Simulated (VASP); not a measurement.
## CdF2 (111), 3 units in VASP

Wanted: how CdF2 (111), 3 units relaxes, and what it costs to take an electron out.

Method: PBE; plane waves and PAW (F, Cd), in VASP 6.6.1.

## (1) Starting point

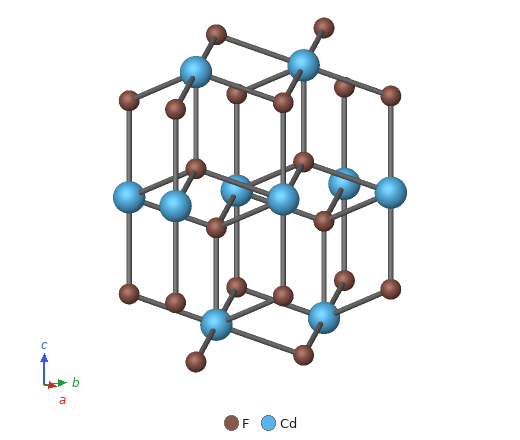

Start, viewed from the side, with the c axis up; fluorine brown, cadmium blue. 1×2×1 cells are drawn. Some periodic images of atoms are drawn too.

The cell holds 9 atoms: 6 F and 3 Cd. Its edges and angles: a = 3.811 Å, b = 3.811 Å, c = 25.780 Å, α = 90.0°, β = 90.0°, γ = 120.0°. It derives from CdF2 (fluorite CdF2). Vacuum lies along c.

## (2) Surface relaxation

All atoms relax at the fixed cell.

The input, INCAR:

```
SYSTEM = CdF2
PREC = Normal
ENCUT = 400
EDIFF = 1E-05
NELM = 120
ISMEAR = 0
SIGMA = 0.05
LREAL = .FALSE.
ALGO = Fast
GGA = PE
NBANDS = 48
LORBIT = 11
LWAVE = .FALSE.
LCHARG = .FALSE.
KPAR = 4
IBRION = 2
NSW = 40
ISIF = 2
EDIFFG = -0.03
POTIM = 0.4
MAXMIX = 40
IDIPOL = 3
LDIPOL = .TRUE.
DIPOL = 0.5 0.5 0.5
```

The input, POSCAR:

```
CdF2
1.0
    3.8113055500      0.0000000000      0.0000000000
   -1.9056527800      3.3006874300      0.0000000000
    0.0000000000      0.0000000000     25.7797948773
F Cd
6 3
Direct
    0.6666666700      0.3333333300      0.3491106133
    0.0000000000      0.0000000000      0.4094663680
    0.3333333300      0.6666666700      0.4698221227
    0.6666666700      0.3333333300      0.5301778773
    0.0000000000      0.0000000000      0.5905336320
    0.3333333300      0.6666666700      0.6508893867
    0.3333333300      0.6666666700      0.3792884906
    0.0000000000      0.0000000000      0.5000000000
    0.6666666700      0.3333333300      0.6207115094
```

The input, KPOINTS:

```
Automatic mesh
0
Gamma
12 12 1
0 0 0
```

Potentials, in the order of the species: F and Cd (PBE family, release 64).

Started as:

```
> mpirun -np 4 vasp_std
```

Log:

```text
[banner, memory and clock lines left out]
running    4 mpi-ranks, on    1 nodes
 distrk:  each k-point on    1 cores,    4 groups
 distr:  one band on    1 cores,    1 groups

 POSCAR found type information on POSCAR F Cd
 POSCAR found :  2 types and       9 ions
 LDA part: xc-table for (Slater+PW92), standard interpolation
 POSCAR, INCAR and KPOINTS ok, starting setup
 FFT: planning ... GRIDC
 FFT: planning ... GRID_SOFT
 FFT: planning ... GRID
 WAVECAR not read
 entering main loop
       N       E                     dE             d eps       ncg     rms          rms(c)
DAV:   1     0.653902604603E+03    0.65390E+03   -0.34122E+04  2000   0.115E+03
DAV:   2     0.274253155053E+02   -0.62648E+03   -0.60416E+03  2248   0.350E+02
DAV:   3    -0.367431490550E+02   -0.64168E+02   -0.63693E+02  2088   0.115E+02
DAV:   4    -0.376627401294E+02   -0.91959E+00   -0.91903E+00  1944   0.151E+01
DAV:   5    -0.376735679806E+02   -0.10828E-01   -0.10827E-01  2144   0.146E+00    0.171E+01
RMM:   6    -0.324039269324E+02    0.52696E+01   -0.19219E+01  1824   0.180E+01    0.136E+01
RMM:   7    -0.323735276499E+02    0.30399E-01   -0.13348E+00  1824   0.497E+00    0.724E+00
RMM:   8    -0.322904174808E+02    0.83110E-01   -0.23333E-01  1824   0.257E+00    0.341E+00
RMM:   9    -0.322873502843E+02    0.30672E-02   -0.61443E-02  1824   0.161E+00    0.369E-01
RMM:  10    -0.322884890429E+02   -0.11388E-02   -0.25322E-02  1824   0.584E-01    0.388E-01
RMM:  11    -0.322893336174E+02   -0.84457E-03   -0.38452E-03  1824   0.350E-01    0.777E-02
RMM:  12    -0.322894710253E+02   -0.13741E-03   -0.97416E-04  1840   0.101E-01    0.462E-02
RMM:  13    -0.322895372388E+02   -0.66214E-04   -0.17411E-04  1783   0.585E-02    0.245E-02
RMM:  14    -0.322895880984E+02   -0.50860E-04   -0.49306E-05  1302   0.194E-02    0.125E-02
RMM:  15    -0.322897204462E+02   -0.13235E-03   -0.18234E-05  1170   0.196E-02    0.155E-02
RMM:  16    -0.322897306320E+02   -0.10186E-04   -0.47654E-06  1006   0.826E-03    0.812E-03
RMM:  17    -0.322897649097E+02   -0.34278E-04   -0.74806E-06  1084   0.131E-02    0.587E-03
RMM:  18    -0.322897718139E+02   -0.69042E-05   -0.18006E-06   968   0.629E-03
   1 F= -.32289772E+02 E0= -.32289772E+02  d E =-.322898E+02
 curvature:   0.00 expect dE= 0.000E+00 dE for cont linesearch  0.000E+00
 trial: gam= 0.00000 g(F)=  0.103E-01 g(S)=  0.000E+00 ort = 0.000E+00 (trialstep = 0.100E+01)
 search vector abs. value=  0.103E-01
 bond charge predicted
       N       E                     dE             d eps       ncg     rms          rms(c)
DAV:   1    -0.322959849713E+02   -0.62201E-02   -0.33684E+00  2000   0.953E+00    0.243E-01
RMM:   2    -0.322993738142E+02   -0.33888E-02   -0.40311E-02  1824   0.972E-01    0.129E-01
RMM:   3    -0.322994679336E+02   -0.94119E-04   -0.32297E-03  1824   0.305E-01    0.595E-02
RMM:   4    -0.322995760825E+02   -0.10815E-03   -0.69780E-04  1789   0.116E-01    0.329E-02
RMM:   5    -0.322995834398E+02   -0.73573E-05   -0.13079E-04  1736   0.569E-02    0.425E-02
RMM:   6    -0.322995863449E+02   -0.29051E-05   -0.28819E-05  1213   0.241E-02
   2 F= -.32299586E+02 E0= -.32299586E+02  d E =-.981453E-02
[... from here on, the cycles between the ionic steps are left out ...]
   3 F= -.32322070E+02 E0= -.32322070E+02  d E =-.322985E-01
   4 F= -.32339865E+02 E0= -.32339865E+02  d E =-.500927E-01
   5 F= -.32348748E+02 E0= -.32348748E+02  d E =-.888300E-02
   6 F= -.32368896E+02 E0= -.32368896E+02  d E =-.290316E-01
   7 F= -.32374616E+02 E0= -.32374616E+02  d E =-.347517E-01
   8 F= -.32377965E+02 E0= -.32377965E+02  d E =-.381009E-01
   9 F= -.32384788E+02 E0= -.32384788E+02  d E =-.682210E-02
  10 F= -.32395544E+02 E0= -.32395544E+02  d E =-.175790E-01
  11 F= -.32395952E+02 E0= -.32395952E+02  d E =-.179870E-01
  12 F= -.32395934E+02 E0= -.32395934E+02  d E =-.179682E-01
 curvature:  -2.89 expect dE=-0.123E-02 dE for cont linesearch -0.828E-04
 ZBRENT: accuracy reached
 trial: gam=-0.03969 g(F)=  0.426E-03 g(S)=  0.000E+00 ort = 0.571E-03 (trialstep = 0.175E+01)
 search vector abs. value=  0.398E-03
 bond charge predicted
       N       E                     dE             d eps       ncg     rms          rms(c)
DAV:   1    -0.323959534639E+02   -0.21770E-04   -0.43172E-01  1840   0.336E+00    0.102E-01
RMM:   2    -0.323961584632E+02   -0.20500E-03   -0.52590E-03  1824   0.379E-01    0.800E-02
RMM:   3    -0.323962204128E+02   -0.61950E-04   -0.50066E-04  1821   0.125E-01    0.407E-02
RMM:   4    -0.323962013228E+02    0.19090E-04   -0.85865E-05  1660   0.465E-02    0.215E-02
RMM:   5    -0.323962167501E+02   -0.15427E-04   -0.67036E-05  1494   0.366E-02    0.145E-02
RMM:   6    -0.323962196005E+02   -0.28504E-05   -0.61347E-06  1075   0.109E-02
  13 F= -.32396220E+02 E0= -.32396220E+02  d E =-.285995E-03
 trial-energy change:   -0.000286  1 .order   -0.000319   -0.000703    0.000065
 step:   1.5969(harm=  1.5969)  dis= 0.00349  next Energy=   -32.396255 (dE=-0.322E-03)
 reached required accuracy - stopping structural energy minimisation
```

The job ended after 2.4 min (4 MPI ranks of Intel Xeon 6975P-C (Granite Rapids), shared host; peak memory 1.3 GiB; 8.6 min of CPU time).

Lines that name or quote the potential files are left out of all logs, and their timing lines are given in words.

From OUTCAR (step 2):

```text
ion  position               nearest neighbor table
   1  0.667  0.333  0.349-   7 2.33   7 2.33   7 2.33
   2  0.000  0.000  0.409-   7 2.33   8 2.33   7 2.33   7 2.33
   3  0.333  0.667  0.470-   8 2.33   7 2.33   8 2.33   8 2.33
   4  0.667  0.333  0.530-   8 2.33   9 2.33   8 2.33   8 2.33
   5  0.000  0.000  0.591-   9 2.33   8 2.33   9 2.33   9 2.33
   6  0.333  0.667  0.651-   9 2.33   9 2.33   9 2.33
   7  0.333  0.667  0.379-   1 2.33   1 2.33   2 2.33   3 2.33   2 2.33   2 2.33   1 2.33
   8  0.000  0.000  0.500-   3 2.33   4 2.33   2 2.33   5 2.33   4 2.33   3 2.33   4 2.33   3 2.33

  LATTYP: Found a hexagonal cell.
 ALAT       =     3.8113055500
 C/A-ratio  =     6.7640325708

 Subroutine GETGRP returns: Found 12 space group operations
 (whereof 12 operations were pure point group operations)

The static configuration has the point symmetry D_3d.

 Found     19 irreducible k-points:

   k-points           NKPTS =     19   k-points in BZ     NKDIM =     19   number of bands    NBANDS=     48

   dimension x,y,z NGX =    20 NGY =   20 NGZ =  126
   dimension x,y,z NGXF=    40 NGYF=   40 NGZF=  252

   ENCUT  =  400.0 eV  29.40 Ry    5.42 a.u.   6.22  6.22 42.04*2*pi/ulx,y,z

   NELECT =      78.0000    total number of electrons

 k-points in reciprocal lattice and weights: Automatic mesh
   0.00000000  0.00000000  0.00000000       0.007
   0.08333333 -0.00000000  0.00000000       0.042
   0.16666667 -0.00000000  0.00000000       0.042
   0.25000000  0.00000000  0.00000000       0.042
   0.33333333 -0.00000000  0.00000000       0.042
   0.41666667 -0.00000000  0.00000000       0.042
   0.50000000  0.00000000  0.00000000       0.021
   0.08333333  0.08333333  0.00000000       0.042
   0.16666667  0.08333333  0.00000000       0.083
[...]
0.33333333  0.25000000  0.00000000       0.083
   0.33333333  0.33333333  0.00000000       0.014

 dipolmoment           0.000000      0.000000     -0.000000 electrons x Angstroem

 average (electrostatic) potential at core
       1 -82.0199       2 -82.4047       3 -82.3931       4 -82.3931       5 -82.4047
       6 -82.0199       7 -43.7827       8 -43.6247       9 -43.7827

 E-fermi :  -5.6327

 k-point     1 :       0.0000    0.0000    0.0000
  band No.  band energies     occupation
    ...
     35      -6.2389      2.00000
     36      -6.1113      2.00000
     37      -6.1110      2.00000
     38      -6.1024      2.00000
     39      -6.1022      2.00000
     40      -2.7066      0.00000
     41      -1.9269      0.00000
     42      -0.5066      0.00000
     43       1.8809      0.00000
     44       2.1068      0.00000
    ...

 k-point     2 :       0.0833   -0.0000    0.0000
  band No.  band energies     occupation
    ...
     35      -6.2312      2.00000
     36      -6.1351      2.00000
     37      -6.1231      2.00000
     38      -6.0982      2.00000
     39      -6.0884      2.00000
     40      -2.4910      0.00000
     41      -1.7692      0.00000
     42      -0.4030      0.00000
     43       1.9743      0.00000
     44       2.1931      0.00000
    ...

 k-point     3 :       0.1667   -0.0000    0.0000
  band No.  band energies     occupation
    ...
     35      -6.2128      2.00000
     36      -6.1917      2.00000
     37      -6.1554      2.00000
     38      -6.0666      2.00000
     39      -6.0484      2.00000
     40      -1.9278      0.00000
     41      -1.3359      0.00000
     42      -0.1071      0.00000
     43       2.2474      0.00000
     44       2.4464      0.00000
    ...

  Total       -9.0818627     -9.0818627     -7.1003055      0.0000000      0.0000000     -0.0000000
  in kB      -44.8670887    -44.8670888    -35.0776097      0.0000001      0.0000000     -0.0000000
  external PRESSURE =     -41.6039291 kB  Pullay stress =       0.0000000 kB

  energy-cutoff  :      400.00
  volume of cell :      324.31
      direct lattice vectors                 reciprocal lattice vectors
     3.811305550  0.000000000  0.000000000     0.262377284  0.151483596  0.000000000
    -1.905652780  3.300687430  0.000000000     0.000000000  0.302967191  0.000000000
     0.000000000  0.000000000 25.779794877     0.000000000  0.000000000  0.038790068

 POSITION                                       TOTAL-FORCE (eV/Angst)
 -----------------------------------------------------------------------------------
      1.90565      1.10023      8.78180         0.000000      0.000000     -0.002129
      0.00000      0.00000     10.45026        -0.000000      0.000000     -0.011444
     -0.00000      2.20046     12.06344        -0.000000      0.000000      0.004032
      1.90565      1.10023     13.71635         0.000000     -0.000000     -0.004032
      1.90565      3.30069     15.32953         0.000000     -0.000000      0.011444
     -0.00000      2.20046     16.99799        -0.000000      0.000000      0.002129
     -0.00000      2.20046      9.62479        -0.000000      0.000000      0.005308
      3.81131      0.00000     12.88990        -0.000000      0.000000      0.000000
      1.90565      1.10023     16.15500        -0.000000      0.000000     -0.005308
 -----------------------------------------------------------------------------------
    total drift:                               -0.000000      0.000000     -0.000000

  FREE ENERGIE OF THE ION-ELECTRON SYSTEM (eV)
  ---------------------------------------------------
  free  energy   TOTEN  =       -32.3962196005 eV

  energy  without entropy=      -32.3962196005  energy(sigma->0) =      -32.39621960

 reached required accuracy - stopping structural energy minimisation

 vacuum level on the upper side and lower side of the slab         2.407         2.407

 total charge
# of ion       s       p       d       tot
------------------------------------------
    1        1.772   4.327   0.000   6.099
    2        1.775   4.348   0.000   6.123
    3        1.774   4.351   0.000   6.125
    4        1.774   4.351   0.000   6.125
    5        1.775   4.348   0.000   6.123
    6        1.772   4.327   0.000   6.099
    7        0.227   0.169   9.665  10.061
    8        0.224   0.178   9.677  10.079
    9        0.227   0.169   9.665  10.061
--------------------------------------------------
tot         11.320  26.568  29.006  66.894

[... 3 further parts left out ...]
```

CONTCAR:

```
CdF2
   1.00000000000000
     3.8113055500000002    0.0000000000000000    0.0000000000000000
    -1.9056527800000000    3.3006874300000000    0.0000000000000000
     0.0000000000000000    0.0000000000000000   25.7797948772999987
  F               Cd
     6     3
Direct
     0.6666666699999979    0.3333333300000021    0.3406467426582334
     0.0000000000000000    0.0000000000000000    0.4053663451614680
     0.3333333300000021    0.6666666699999979    0.4679418212734832
     0.6666666699999979    0.3333333300000021    0.5320581787265167
     1.0000000000000000    1.0000000000000000    0.5946336548385319
     0.3333333300000021    0.6666666699999979    0.6593532573417666
     0.3333333300000021    0.6666666699999979    0.3733463824226554
     1.0000000000000000    0.0000000000000000    0.5000000000000000
     0.6666666699999979    0.3333333300000021    0.6266536175773447
```

The gap is read on the k-mesh alone, so it is an upper bound where the band edges lie off the mesh. The run keeps the 12 symmetry operations of its start, so it cannot find a distortion of lower symmetry.

The steps of the relaxation:

```csv
step,energy less that of the first step (eV),largest force (eV/Å)
1,0.0000,0.3028
2,-0.0098,0.2859
3,-0.0323,0.2170
4,-0.0501,0.3781
5,-0.0590,0.3568
6,-0.0791,0.2903
7,-0.0848,0.2796
8,-0.0882,0.1875
9,-0.0950,0.1524
10,-0.1058,0.0645
11,-0.1062,0.0314
12,-0.1062,0.0657
13,-0.1064,0.0114
```

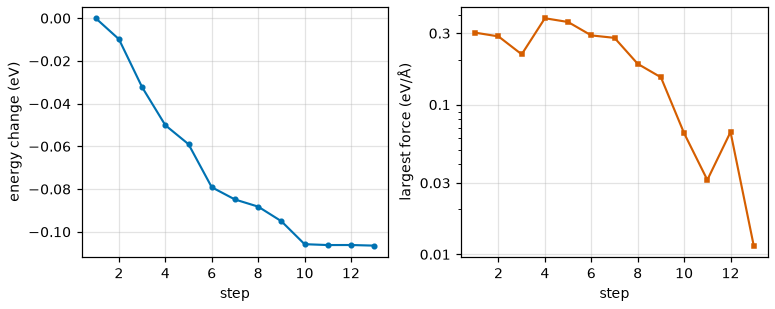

Energy and largest force along the relaxation.

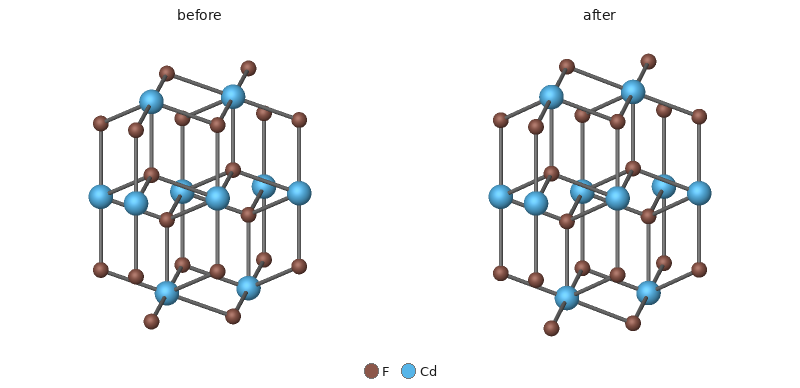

Before and after, at one scale.

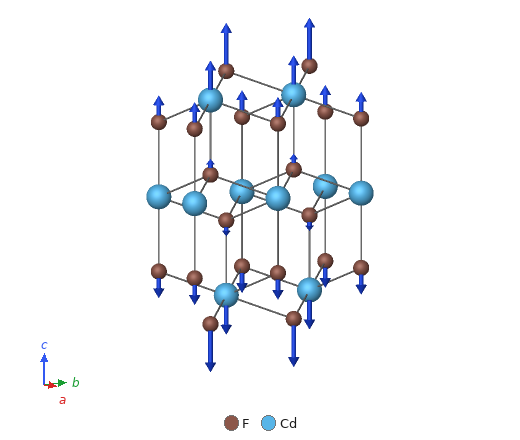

Displacements in the relaxation, exaggerated; the longest in the cell stands for 0.22 Å. 1×2×1 cells are drawn. Some periodic images of atoms are drawn too.

The atoms that moved most (Å):

| atom | dx | dy | dz | length |
| --- | --- | --- | --- | --- |
| F6 | 0.000 | 0.000 | 0.218 | 0.218 |
| F1 | 0.000 | 0.000 | -0.218 | 0.218 |
| Cd7 | 0.000 | 0.000 | -0.153 | 0.153 |
| Cd9 | 0.000 | 0.000 | 0.153 | 0.153 |
| F5 | 0.000 | 0.000 | 0.106 | 0.106 |
| F2 | 0.000 | 0.000 | -0.106 | 0.106 |
| F4 | 0.000 | 0.000 | 0.048 | 0.048 |
| F3 | 0.000 | 0.000 | -0.048 | 0.048 |

Final coordinates:

```xyz
9
Lattice="3.8113 0.0000 0.0000 -1.9057 3.3007 0.0000 0.0000 0.0000 25.7798" Properties=species:S:1:pos:R:3
F     1.9057    1.1002    8.7818
F     0.0000    0.0000   10.4503
F     0.0000    2.2005   12.0634
F     1.9057    1.1002   13.7164
F     0.0000    0.0000   15.3295
F     0.0000    2.2005   16.9980
Cd    0.0000    2.2005    9.6248
Cd    0.0000    0.0000   12.8899
Cd    1.9057    1.1002   16.1550
```

This step gave:

* electronic cycles: 108
* electrons: 78
* free energy (TOTEN): -32.40 eV
* Fermi energy: -5.633 eV
* metallic: no
* dipole moment: 0, 0, 0 e·Å
* gap on the k-mesh: 3.163 eV
* least direct gap on the k-mesh: 3.396 eV

The run ended after 13 ionic steps, 0.106 eV below its first step, once the forces on the free atoms met EDIFFG = -0.03.

(Part 1 of 3 ends here.)

[Lines on the potential files, build, host, timing and source positions are cut from VASP's logs without a mark.]

[Logs are printed without paths, hosts, clocks, repeated set-up lines and the standing remarks that a program may print on its own settings, such as how far it seeks lower states.]

[Hosts, paths, dates, database ids (printed as entryN), source tags and the programs' standing remarks are cut or masked in the printed files.]

[Runs that stopped without an error message from VASP are left out.]

[In band tables of VASP the shares of atoms and orbitals are scaled to a sum of 1 inside the atoms' spheres.]
